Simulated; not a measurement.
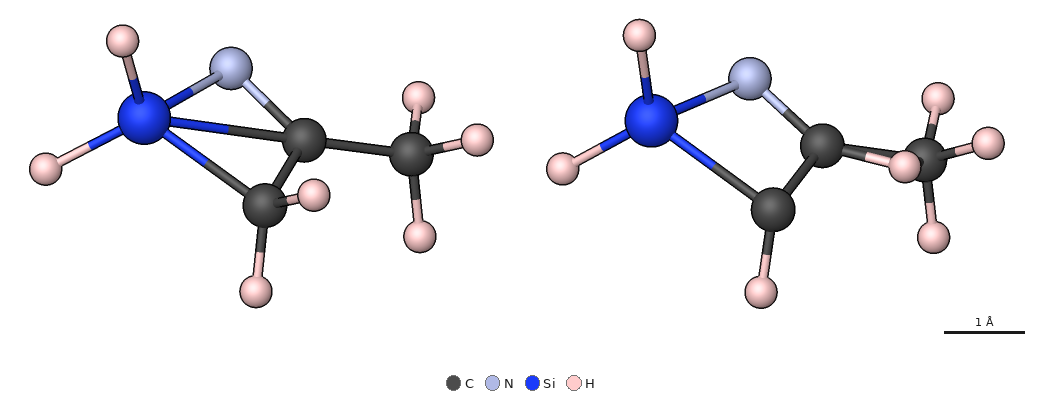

Two geometries of C₃H₇NSi, drawn at one scale. One is the start of a relaxation, the other its converged end. A ball-and-stick model, seen at a tilt.

Computed with RKS LDA/STO-3G. Settings: no spin polarisation; force threshold 0.02 eV/Å; at most 50 steps.

Question: Which one is relaxed?

Answer: The left one is the relaxed one. The run was meant to prepare an end point of a later path (hydrogen shift) calculation, from a guessed geometry; whether the relaxed structure still is that end point isn't judged here. An H atom moves most after the best rigid fit: 1.95 Å. By element the largest moves are H 1.95 Å, N 0.29 Å, C 0.24 Å, Si 0.18 Å. Some distances before and after: C–H 0.920 → 3.097 Å, C–H 1.090 → 2.227 Å, C–H 1.983 → 1.102 Å, C–Si 2.342 → 2.258 Å. New bonds form: C–H (1.98 → 1.10 Å). Bonds break: C–H (0.92 → 3.10 Å), C–H (1.09 → 2.23 Å). Bond angles that change, for instance: H–Si–H 122.9° → 110.2°, C–N–Si 97.7° → 88.2°, N–Si–H 107.9° → 115.2°. Over 14 geometry steps the energy falls by 13.498 eV. The largest force component goes from 17 to 0.0036 eV/Å.

Limits of the set-up: STO-3G is a minimal basis, so the numbers are rough.

Cost: the LDA/STO-3G relaxation behind this (12 atoms in its input) needed 25 s of wall time on one thread of AMD EPYC 7B13 (Zen 3), with a peak memory of 0.14 GiB. Command: `dft run input.yaml --threads 1 --pin off --max-ram 2048MiB --backend cpu --events-out ev --progress --plain --runs-dir out`. The host was shared with other jobs. The program was a development build.
